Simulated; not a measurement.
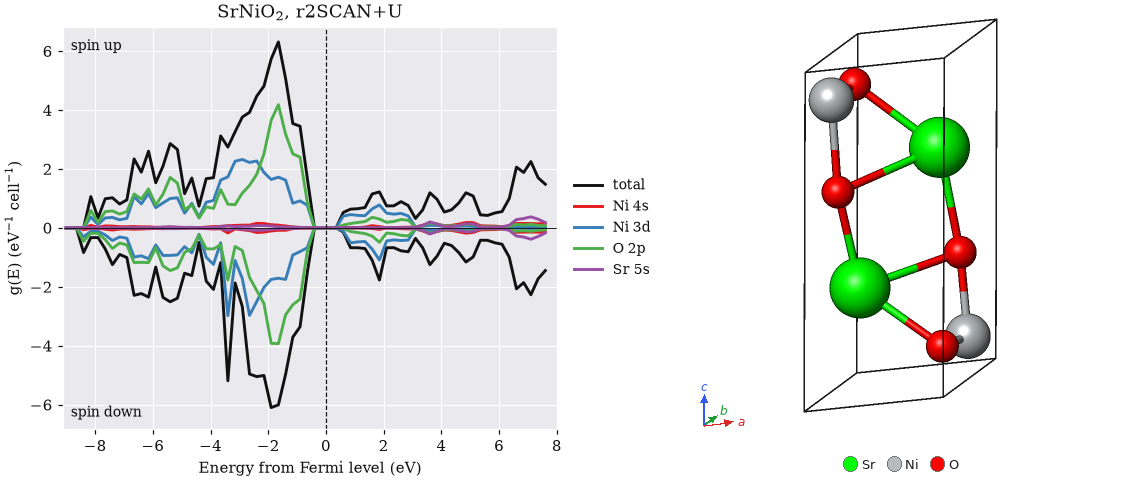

Density of states, beside the structure. Energies are counted from the Fermi level. The partial curves are projected on Löwdin-orthogonalised atomic shells; they sum to less than the total at higher energies, where shells without a projector contribute. Spin-down states are drawn negative.

Structure: SrNiO$_{2}$, space group P1 (No. 1), 8 atoms in the cell; a = 3.57 Å, b = 8.45 Å, c = 3.62 Å, α = 90.06°, β = 89.10°, γ = 76.56°.

Method: DFT with r2SCAN, PAW plane waves, U = 3.34 eV, J = 0.45 eV on Ni d, spin-polarised, 5×3×5 k mesh, Fermi-Dirac smearing of 0.062 eV.

### Is there a gap at the Fermi level, and how wide?

There is a gap; over the k points computed it is 1.01 eV.

### Which states form the band edges?

By projected weight, the top eV of the valence band is O 2p (65 %) and Ni 3d (30 %); the bottom eV of the conduction band is Ni 3d (70 %) and O 2p (25 %). The gap is of charge-transfer type, from anion p to metal d states.

### How wide is the upper valence band?

The upper group of valence states starts about 7.9 eV under the valence-band top (which lies at −0.5 eV on this axis), with a gap beneath it; it holds about 40 electrons a cell.

### Where is the centre of the Ni 3d band?

Over the range shown, the centre of the Ni 3d weight lies 2.7 eV below the Fermi level, and about 85 % of the shell is filled.

Gaps of Fe, Co and Ni magnets come out somewhat low on these PAW datasets. This magnetic state lies 3 meV an atom above the lowest one found. The atoms aren't at rest in this cell (largest force 5.3 eV/Å), so the relaxed material can differ. The cell is at 13 GPa in this functional.

Run time: the run behind this (8 atoms in its input) took 4 min of wall time on one thread (processor not recorded). The program was a development build.
